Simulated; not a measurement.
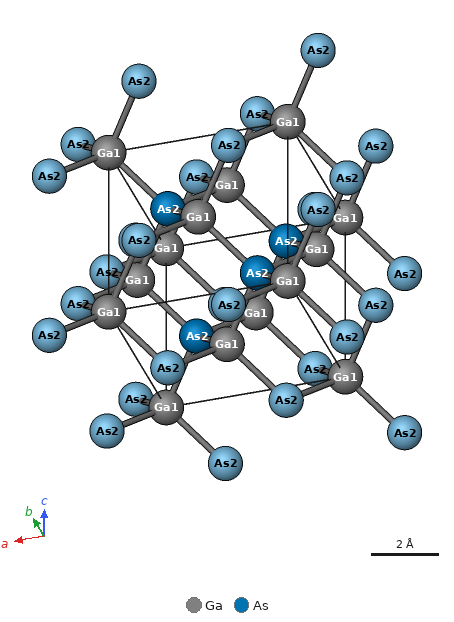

*The input geometry (ball-and-stick view of the cell 4 times as large as that of the calculation, set on its symmetry axes, seen at an oblique angle; neighbours outside the cell are drawn fainter; atoms are numbered from 1 in the order of the input). An atom can appear more than once, as a periodic image.*

# GaAs: single-point calculation

GaAs (2 atoms in the cell), computed with DFT, HSE06, plane waves, PAW, no spin polarisation (unnamed code).

The structure was built on a prototype by a generator. The geometry comes from this level: r2SCAN. Figures and captions count atoms from 1; the log counts them from 0 in places.

### Input
```yaml
crystal:
  lattice:
    - [0.0, 2.8330850957, 2.8330850957]
    - [2.8330850957, 0.0, 2.8330850957]
    - [2.8330850957, 2.8330850957, 0.0]
  atoms:
    - { symbol: Ga, position: [0.0, 0.0, 0.0] }
    - { symbol: As, position: [0.25, 0.25, 0.25] }
kpoints:
  mp_grid: { grid: [4, 4, 4] }
  band_path:
    path:
      - [0.0, 0.0, 0.0]
      - [-0.5, -0.5, 0.0]
      - [-0.375, -0.375, 0.25]
      - [-0.375, 0.0, 0.375]
      - [0.0, 0.0, 0.5]
      - [-0.5, -0.25, 0.25]
    npoints: 1
hamiltonian:
  xc: hse06
scf:
  occupations: { method: fixed }
  n_extra_bands: 4
output:
  forces: true
  stress: true
  eigenvalues: true
  write_density: true
  write_potential: true
  elf: true
  volumetric_format: npy
```

Run on 4 threads of Intel Xeon @ 2.50GHz (Skylake/Cascade Lake), 32 GiB of memory available, shared host.

Run as:
```bash
dft run input.yaml --threads 4 --pin off --max-ram 3686MiB --backend cpu --events-out ev --progress --plain --runs-dir out
```

### What the program printed
```
Warning: output.stress: scf.convergence.dr2_threshold = 1e-7 eV (the SCF's general default) is looser than the 2e-10 eV advised for a printed stress (1e-10 eV for each atom of the cell: 2). What an SCF threshold leaves in a stress goes as its square root, and in the free energy as the threshold itself, and one threshold admits the most on a small cell: of the crystals measured, under no hybrid functional and no lock of the moments, on runs that ended without the residual-converged pass, on stresses that held no estimate of that error, the worst erred by over 100 MPa in a component at 1e-7 eV an atom and by under 5 at 1e-10. Set scf.convergence.dr2_threshold to 2e-10 eV or tighter. The threshold is an SCF's pass mark: one that does not reach it within its budget of iterations ends unconverged, or closes short of it on a stop that the run arms, and scf.convergence.dr2_threshold's page says what that costs each kind of run
Warning: output.stress: scf.exx.energy_threshold = 1e-6 eV is looser than the 2e-8 eV advised for a stress under a hybrid functional (1e-8 eV for each atom of the cell: 2). Every SCF of the exchange loop can meet its threshold on dr2 while the loop round them stops early: no threshold on dr2 bounds what that leaves in the stress. Set scf.exx.energy_threshold to 2e-8 eV or tighter. The threshold is the loop's pass mark: a loop that does not reach it within its budget of cycles ends unconverged, and scf.exx.energy_threshold's page has the law
scf.n_extra_bands = 4 over 14 filled bands (N_el = 28.0): the run solves 18 bands
Engine: dft, x86_64-unknown-linux-gnu
Pseudopotentials: kind: paw
Pseudopotential: Ga, paw, valence charge 13, recommended cutoff 420 eV (normal), Ga.paw
Pseudopotential: As, paw, valence charge 15, recommended cutoff 420 eV (normal), As.paw
Functional definition: HSE06
  parameter a = 0.25
  parameter omega = 0.11/bohr
  exchange = pbe_x - a*pbe_x_sr(omega) + a*exact_x_sr(omega)
  correlation = pbe_c
davidson cushion auto → on  (no smearing: the cushion is to keep the highest requested band from converging to the state above it; pin scf.eigensolver.cushion to override)
Crystal: 2 atoms, lattice volume = 45.479 Å³
Basis set: ecut = 420 eV, 893 PW (Γ), exchange–correlation on 54×54×54 points (8 copies of the dense FFT grid, shifted against one another)
Bands: 18, of which v1, the nominal top of the filled ones, is band 14 counted from 1 (13 counted from 0)
Symmetry: 24 space group operations
Space group: F-43m (ITA 216), of the structure as read, at distance tolerance 3.6e-5 Å
k-points: 8 of 64 (time reversal used)
Non-local potential: Ga, projectors of the file, l = 0: 2, l = 1: 2, l = 2: 3, l = 3: 1
Non-local potential: As, projectors of the file, l = 0: 2, l = 1: 2, l = 2: 3, l = 3: 1
PAW form: soft (Blöchl's): semilocal exchange-correlation on the pseudo side does not see the compensation charge
PAW frozen core: Ga, regenerated for the run's functional, and the local potential with it (the file was generated under x = pbe(κ = 0.804, μ = 0.2195149727645171), c = pbe(β = 0.06672455060314922))
PAW frozen core: As, regenerated for the run's functional, and the local potential with it (the file was generated under x = pbe(κ = 0.804, μ = 0.2195149727645171), c = pbe(β = 0.06672455060314922))
PAW one-centre angular grid: Ga, 590 points (default); XC on 64 Gauss nodes
PAW one-centre angular grid: As, 590 points (default); XC on 64 Gauss nodes
Initial density: superposition of atomic densities (neutral atoms: chi_scale 0, normalization atom), corrected by the library's trained network
Initial wavefunctions: pseudopotential atomic-orbital guess
Functional: x = pbe(κ = 0.804, μ = 0.2195149727645171), c = pbe(β = 0.06672455060314922), warm-up for x = pbe(κ = 0.804, μ = 0.2195149727645171) + 0.25 (exact − pbe) at short range (hse, ω = 0.20786987370883472 Å⁻¹), c = pbe(β = 0.06672455060314922); HSE06 as pw.x's `hse` composes it (authors' and Libxc's form: `xc: wpbeh`)
SCF iter   1: F=—  HF=-8639.667692 eV  |F-HF|=—  |Δ(HF+E_count)|=         —  Δρ=1.58e-3  dr2=4.74e-4  ethr=1.77e-3  ⟨swp⟩=5.8  Hψ=580  notcnv=0
preconditioner: auto → none  [insulator: Δε(μ)=0.461 eV  Ē_g=15.384 eV  n_scr=14 (ndim 8)  ℏωp=23.4 eV  f_vac=0.091]
SCF iter   2: F=—  HF=-8639.667863 eV  |F-HF|=—  |Δ(HF+E_count)|=   1.72e-4  Δρ=6.25e-4  dr2=7.93e-5  ethr=1.69e-6  ⟨swp⟩=4.0  Hψ=539  notcnv=0
SCF iter   3: F=-8639.667898 eV  HF=-8639.667904 eV  |F-HF|=5.65e-6  |Δ(HF+E_count)|=   4.00e-5  Δρ=2.28e-4  dr2=1.18e-5  ethr=2.83e-7  ⟨swp⟩=3.0  Hψ=376  notcnv=0
SCF 1 stopped early in 3 iterations: F = -8639.667898 eV  dr2 = 1.18e-5
  greatest PAW one-centre occupation: 0.999 electrons in one spin orbital (limit 2), on the As atom at site 1 (counted from 0), in its partial waves of l = 2
Initial density: handed on by an earlier stage of this run
Initial wavefunctions: those handed on with the density
Functional: x = pbe(κ = 0.804, μ = 0.2195149727645171) + 0.25 (exact − pbe) at short range (hse, ω = 0.20786987370883472 Å⁻¹), c = pbe(β = 0.06672455060314922); HSE06 as pw.x's `hse` composes it (authors' and Libxc's form: `xc: wpbeh`)
Exchange kernel: α = 0.2500, screened, ω = 0.2079 Å⁻¹, Wigner–Seitz truncation, v(0) = 1027.1245 eV·Å³, q-mesh 4×4×4, nearest image of the exchange supercell L = 16.03 Å, pair-density grid 15×15×15, without the augmentation charges, whose exchange is taken in its separable form by FFT convolution over the k-point mesh (sized by the pseudopotential files, 24×24×24 at the most), smooth part of the exact exchange by density-matrix convolution
Frozen-core exchange: fock
SCF iter   1: F=—  HF=-8641.463282 eV  |F-HF|=—  |Δ(HF+E_count)|=         —  Δρ=1.30e-2  dr2=2.97e-2  ethr=4.23e-7  ⟨swp⟩=6.6  Hψ=777  notcnv=0
preconditioner: auto → none  [insulator: Δε(μ)=1.322 eV  Ē_g=18.111 eV  n_scr=14 (ndim 8)  ℏωp=23.4 eV  f_vac=0.093]
SCF iter   2: F=—  HF=-8641.443084 eV  |F-HF|=—  |Δ(HF+E_count)|=   2.02e-2  Δρ=2.89e-3  dr2=2.32e-3  ethr=4.23e-7  ⟨swp⟩=4.2  Hψ=610  notcnv=0
SCF iter   3: F=—  HF=-8641.451636 eV  |F-HF|=—  |Δ(HF+E_count)|=   8.55e-3  Δρ=3.14e-3  dr2=1.48e-3  ethr=4.23e-7  ⟨swp⟩=4.0  Hψ=601  notcnv=0
SCF iter   4: F=—  HF=-8641.451491 eV  |F-HF|=—  |Δ(HF+E_count)|=   1.44e-4  Δρ=1.13e-3  dr2=2.49e-4  ethr=4.23e-7  ⟨swp⟩=4.0  Hψ=477  notcnv=0
iter 5 solved again at ethr=4.86e-9 eV; its pass at ethr=4.23e-7 eV (dr2=1.36e-6 eV) is discarded
SCF iter   5: F=—  HF=-8641.451504 eV  |F-HF|=—  |Δ(HF+E_count)|=   1.23e-5  Δρ=4.00e-5  dr2=1.44e-5  ethr=4.86e-9  ⟨swp⟩=4.0  Hψ=770  notcnv=0
SCF iter   6: F=—  HF=-8641.451691 eV  |F-HF|=—  |Δ(HF+E_count)|=   1.87e-4  Δρ=2.19e-4  dr2=8.63e-6  ethr=4.86e-9  ⟨swp⟩=4.0  Hψ=565  notcnv=0
SCF iter   7: F=-8641.451683 eV  HF=-8641.451683 eV  |F-HF|=2.51e-7  |Δ(HF+E_count)|=   7.09e-6  Δρ=1.79e-5  dr2=2.17e-7  ethr=4.86e-9  ⟨swp⟩=4.0  Hψ=466  notcnv=0
SCF 2 stopped early in 7 iterations: F = -8641.451683 eV  dr2 = 2.17e-7
hybrid outer 1: dexx = +1.020e-2 eV, tail = 6.42e-5 eV
Exchange kernel: α = 0.2500, screened, ω = 0.2079 Å⁻¹, Wigner–Seitz truncation, v(0) = 1027.1245 eV·Å³, q-mesh 4×4×4, nearest image of the exchange supercell L = 16.03 Å, pair-density grid 15×15×15, without the augmentation charges, whose exchange is taken in its separable form by FFT convolution over the k-point mesh (sized by the pseudopotential files, 24×24×24 at the most), smooth part of the exact exchange by density-matrix convolution
Frozen-core exchange: fock
SCF iter   1: F=—  HF=-8641.451776 eV  |F-HF|=—  |Δ(HF+E_count)|=         —  Δρ=6.95e-5  dr2=2.12e-6  ethr=1.15e-6  ⟨swp⟩=2.8  Hψ=334  notcnv=0
preconditioner: auto → none  [insulator: Δε(μ)=1.416 eV  Ē_g=17.932 eV  n_scr=14 (ndim 8)  ℏωp=23.4 eV  f_vac=0.090]
SCF iter   2: F=—  HF=-8641.451777 eV  |F-HF|=—  |Δ(HF+E_count)|=   7.71e-7  Δρ=2.75e-5  dr2=2.97e-7  ethr=5.96e-9  ⟨swp⟩=4.0  Hψ=566  notcnv=0
SCF iter   3: F=—  HF=-8641.451778 eV  |F-HF|=—  |Δ(HF+E_count)|=   7.32e-7  Δρ=1.60e-5  dr2=1.26e-7  ethr=5.93e-10  ⟨swp⟩=3.9  Hψ=473  notcnv=0
SCF iter   4: F=—  HF=-8641.451778 eV  |F-HF|=—  |Δ(HF+E_count)|=   2.66e-8  Δρ=1.69e-6  dr2=3.08e-9  ethr=3.93e-10  ⟨swp⟩=3.0  Hψ=369  notcnv=0
SCF iter   5: F=-8641.451778 eV  HF=-8641.451778 eV  |F-HF|=4.64e-9  |Δ(HF+E_count)|=   7.27e-9  Δρ=8.03e-7  dr2=2.00e-9  ethr=3.68e-12  ⟨swp⟩=4.0  Hψ=528  notcnv=0
SCF 3 converged in 5 iterations: F = -8641.451778 eV  dr2 = 2.00e-9
  Residual-converged pass: ⟨swp⟩=2.0  Hψ=200  notcnv=0  max |occ|·‖R‖ = 2.4e-6 eV (tolerance 2.4e-6 eV)  dr2=2.00e-9  dr2_onsite=6.97e-9  max |Δocc| = 0.0e0
```

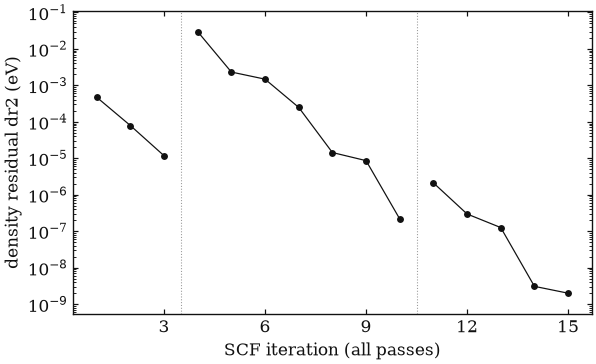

*Convergence of the self-consistent field: density residual dr2 against the SCF iteration. The run starts with a semilocal functional; after that each stretch between dotted lines is one SCF of the hybrid functional between two exact rebuilds of the exchange operator by the outer loop. Early passes are stopped at a loose threshold.*

The passes take 3, 7 and 5 iterations.

```
hybrid outer 2: dexx = +9.385e-7 eV, tail = 4.72e-8 eV, Δε = 2.88e-3 eV (about 1.21e-4 eV left of the loop's levels)
NSCF: frozen V_eff on 6 k-points
hybrid SCF converged: 2 outer / 12 inner (+3 warm-up), last move |dexx| = 9.38e-7 eV, tail = 4.72e-8 eV
Stability not checked: this state was not tested for a lower state beside it, because the functional holds exact exchange (a hybrid, or Hartree-Fock), whose exchange loop this test does not read (fock_operator; see scf.lower_state_search)
Free energy (F): -8641.451778 eV
Frozen-core exchange: fock
Harris-Foulkes:  -8641.451778 eV  (|F-HF|=4.64e-9)
Internal energy: -8641.451778 eV  (E = F + TS)
E sigma→0 (E₀):  -8641.451778 eV
Fermi energy:    7.701218 eV
--- Per-component energies (eV) ---
  E_band       = -388.545473
  E_kinetic    = 217.910780
  E_local      = -3930.949454  (includes V_loc(G=0)·N_el)
  E_nonlocal   = -244.351623
  E_hartree    = 1984.773788
  E_xc         = -119.236181
  E_vxc        = -109.836884  (∫ρ·V_xc dr)
  E_exx        = -109.393397  (= α·E_x^exact, valence–valence)
  E_paw        = -3746.769175  (= ΣΔE_a)
  E_vpaw       = -72.079254  (= ΣTr[D̂ρ^β])
  E_aug_tail   = -0.000132  (compensation charges beyond the density's cutoff)
  E_ewald      = -2692.788386
  E_core_change = -0.647998  (= ΣΔE_core)
  E_smearing   = -0.000000  (= −TS)
  E_closure    = 0.000000  (closes the sum)
  Σ components = -8641.451778   (vs F -8641.451778, Δ=0.00e0)
--- Forces (eV/Å), atoms counted from 1 ---
  atom   1  Ga     0.00000000    -0.00000000     0.00000000
  atom   2  As    -0.00000000    -0.00000000     0.00000000
  max |Σ_I F_I| component: 2.53e-16 eV/Å
--- Stress (GPa, compression-positive) ---
        0.918877       0.000000      -0.000000
        0.000000       0.918877       0.000000
       -0.000000       0.000000       0.918877
  P = ⅓ Tr σ = 0.9189 GPa (9.189 kbar)
--- Band table (eV; the first three rows and the last of 8) ---
  k-point 0: bands = ["-30.7701", "-30.7701", "-30.7701", "-30.7589", "-30.7589", "-9.7354", "-9.7354", "-9.7354", "-9.6559", "-9.6559", "-6.1765", "7.7012", "7.7012", "7.7012", "9.1185", "12.2395", "12.2395", "12.2395"]
  k-point 1: bands = ["-30.7699", "-30.7697", "-30.7697", "-30.7588", "-30.7588", "-9.7607", "-9.7253", "-9.7253", "-9.6560", "-9.6560", "-5.4353", "3.3370", "6.9857", "6.9857", "9.9616", "13.1517", "13.1517", "14.6168"]
  k-point 2: bands = ["-30.7697", "-30.7693", "-30.7693", "-30.7586", "-30.7586", "-9.7848", "-9.7175", "-9.7175", "-9.6537", "-9.6537", "-4.2706", "0.5402", "6.4792", "6.4792", "9.4755", "13.1608", "13.1608", "16.3449"]
  k-point 7: bands = ["-30.7698", "-30.7694", "-30.7684", "-30.7589", "-30.7583", "-9.8017", "-9.7077", "-9.6952", "-9.6660", "-9.6529", "-3.3929", "0.5728", "3.9116", "4.1449", "13.1642", "13.3127", "14.0733", "14.5659"]
```

### File bands.tsv
```
# k_distance	band_0	band_1	band_2	band_3	band_4	band_5	band_6	band_7	band_8	band_9	band_10	band_11	band_12	band_13	band_14	band_15	band_16	band_17
# fermi_ev = 7.701218
# lock_threshold_ev = 1e-6
# [0, 0, 0] at k_distance = 0.000000
# [-0.5, -0.5, 0] at k_distance = 1.108895
# [-0.375, -0.375, 0.25] at k_distance = 1.500948
# [-0.375, 0, 0.375] at k_distance = 2.180004
# [0, 0, 0.5] at k_distance = 2.859061
# [-0.5, -0.25, 0.25] at k_distance = 3.643168
# levels_relative_to = fermi_ev
# free_energy_ev = -8641.451778
# largest_residual_norms_ev = 1.745e-4 1.825e-4 2.571e-4 9.794e-5 1.718e-4 7.291e-4 7.956e-4 8.112e-4 7.171e-4 1.153e-3 2.668e-4 3.718e-4 6.311e-4 5.777e-4 5.203e-4 7.458e-4 1.068e-3 1.024e-3
0.000000	-38.471273	-38.471273	-38.471273	-38.460088	-38.460088	-17.436645	-17.436645	-17.436645	-17.357135	-17.357135	-13.877699	0.000000	0.000000	0.000000	1.417283	4.538243	4.538243	4.538243
1.108895	-38.471921	-38.469649	-38.469649	-38.460404	-38.459236	-17.515220	-17.393481	-17.393481	-17.378342	-17.346983	-11.151774	-7.347040	-2.881981	-2.881981	2.090834	2.350893	11.481063	11.481063
1.500948	-38.471368	-38.470017	-38.469896	-38.460168	-38.459455	-17.504502	-17.404212	-17.399462	-17.369340	-17.352035	-11.196976	-7.130964	-4.131190	-2.423079	2.655836	5.500840	9.066722	9.168509
2.180004	-38.471368	-38.470017	-38.469896	-38.460168	-38.459455	-17.504502	-17.404212	-17.399462	-17.369340	-17.352035	-11.196976	-7.130964	-4.131190	-2.423079	2.655836	5.500840	9.066722	9.168509
2.859061	-38.470923	-38.470508	-38.470508	-38.459823	-38.459823	-17.486042	-17.418678	-17.418678	-17.354896	-17.354896	-11.971793	-7.161029	-1.221988	-1.221988	1.774234	5.459575	5.459575	8.643684
3.643168	-38.470991	-38.470587	-38.469639	-38.460112	-38.459510	-17.502888	-17.408941	-17.396378	-17.367259	-17.354158	-11.094068	-7.128393	-3.789604	-3.556295	5.463025	5.611470	6.372094	6.864719
```

### File rho_z.tsv
```
# z_ang	rho[e/angstrom^3]
# format = dft-planar-average/11
# lattice	0.000000000	2.833085096	2.833085096
# lattice	2.833085096	0.000000000	2.833085096
# lattice	2.833085096	2.833085096	0.000000000
# sites	2
# site	31	0.000000000	0.000000000	0.000000000
# site	33	1.416542548	1.416542548	1.416542548
0.000000	1.404555e0
0.148392	1.296872e0
0.296784	1.036498e0
0.445176	8.803712e-1
0.593568	9.375186e-1
0.741961	1.136867e0
0.890353	1.318882e0
1.038745	1.338431e0
1.187137	1.157019e0
1.335529	8.580273e-1
1.483921	5.668512e-1
1.632313	3.592045e-1
1.780705	2.394562e-1
1.929098	1.774551e-1
2.077490	1.438493e-1
2.225882	1.226573e-1
2.374274	1.083697e-1
2.522666	9.967747e-2
2.671058	9.683592e-2
2.819450	1.004598e-1
2.967842	1.127265e-1
3.116235	1.379680e-1
3.264627	1.862903e-1
3.413019	2.858882e-1
3.561411	4.882819e-1
3.709803	8.258964e-1
3.858195	1.206228e0
```

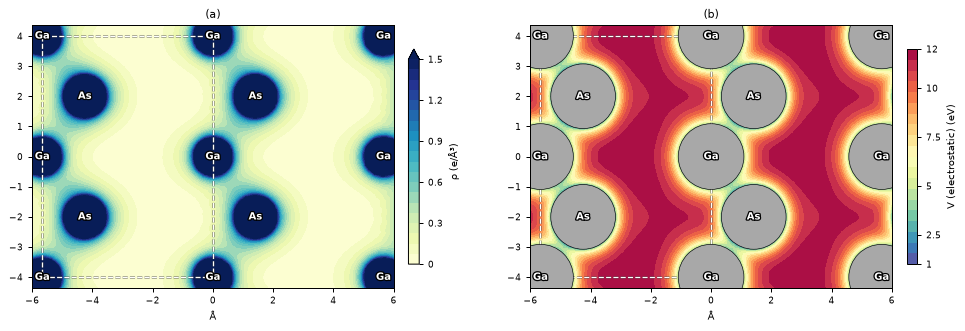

*(a) valence electron density; (b) electrostatic potential (local pseudopotential plus Hartree) felt by an electron on the (110) plane of the conventional cell. Grey discs, where drawn, cover atomic cores.*

Atoms in the plane: Ga and As. Ga–As (2.45 Å): ρ is about 0.51 e/Å³ halfway. Away from the nuclei the density in this plane falls to 0.01 e/Å³ at its lowest. Outside the cores the potential energy rises away from the atoms and is highest about 2.4 Å from the nearest atoms; outside the discs it spans about 10 eV, and its zero is arbitrary. The fields are those of the smooth PAW valence density.

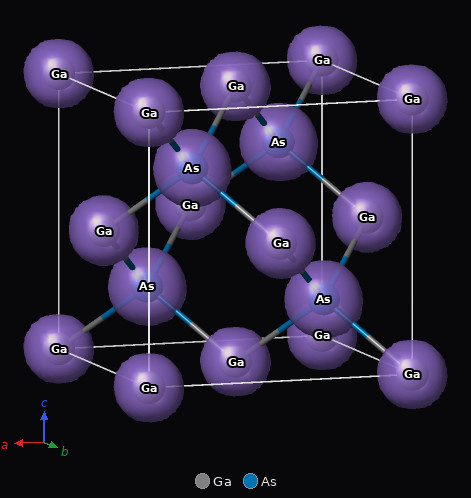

*Isosurface of the valence electron density at 1 e/Å³ (purple), seen at an oblique angle. Sticks mark near contacts. The outline is the cell set on symmetry axes.*

At this value the density breaks into separate islands; it holds about 70 % of the electrons treated as valence (semicore included). It is pinched off along the Ga–As (2.45 Å) contacts. On the grid the lowest density along these lines, outside the cores, is 0.48 e/Å³ (Ga–As, 2.45 Å).

### Summary

```json
{"quantity": "outcome", "value": "converged"}
{"quantity": "space group (tolerance 0.01 Å)", "value": "F-43m (216)"}
{"quantity": "electrons treated", "value": "28"}
{"quantity": "free energy", "value": "−8641.4518 eV"}
{"quantity": "Fermi energy", "value": "7.701 eV"}
{"quantity": "gap on the k-point mesh", "value": "1.42 eV"}
{"quantity": "pressure", "value": "0.92 GPa"}
{"quantity": "largest force (length of the vector)", "value": "under 0.001 eV/Å"}
{"quantity": "wall time", "value": "15 s (CPU time 54 s)"}
{"quantity": "peak memory", "value": "0.8 GiB"}
```

Warnings of the run: the exchange loop's threshold is looser than advised for the stress; the SCF threshold is looser than advised for the printed stress.
